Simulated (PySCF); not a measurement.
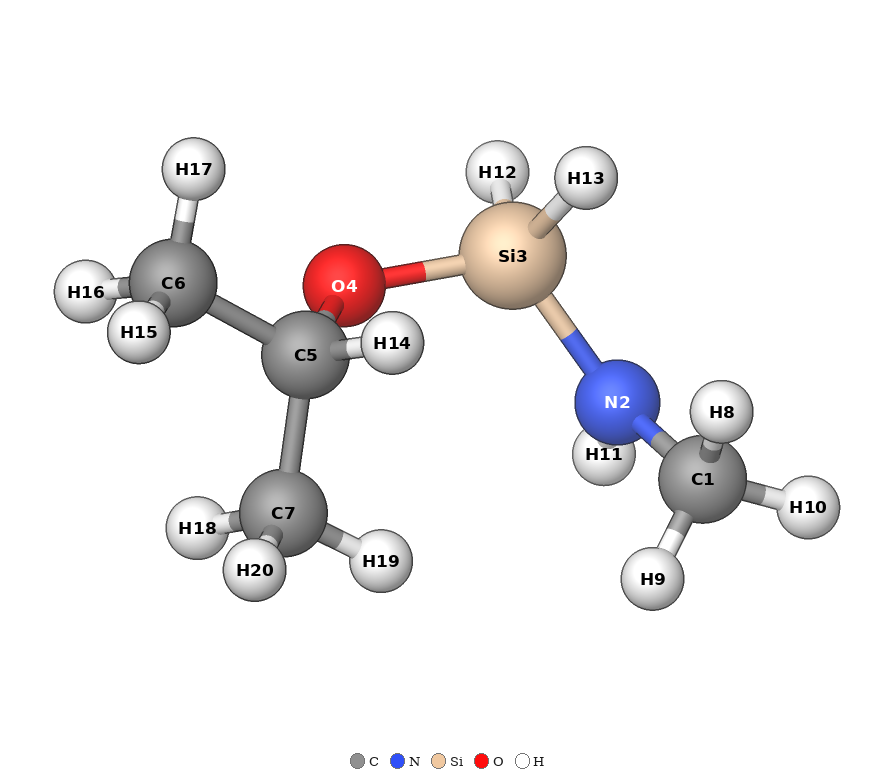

The computed structure is the end point of a PBE0-D3(BJ)/def2-SVP optimisation. No frequency run is at hand to confirm it as a minimum. Properties computed with B3LYP/pcJ-1 indirect spin-spin coupling, non-relativistic, gas phase (PySCF 2.14.0). Isotopes: 13C, 1H, 15N, 17O, 29Si.

Give the spin–spin coupling constants of these pairs, with the number of bonds between them: C1/N2, N2/H11, C1/Si3, N2/H13, Si3/C5.

```
   pair  bonds apart  J (Hz)
 C1, N2            1   −11.0
N2, H11            1   −82.1
C1, Si3            2    −1.2
N2, H13            2    −9.2
Si3, C5            2     2.9
```

Run time: the B3LYP/pcJ-1 indirect spin-spin coupling run behind this (20 atoms in its input) took 4.1 min on one thread of Arm Neoverse N1, with a peak memory of 1.4 GiB. The host was shared with other jobs.
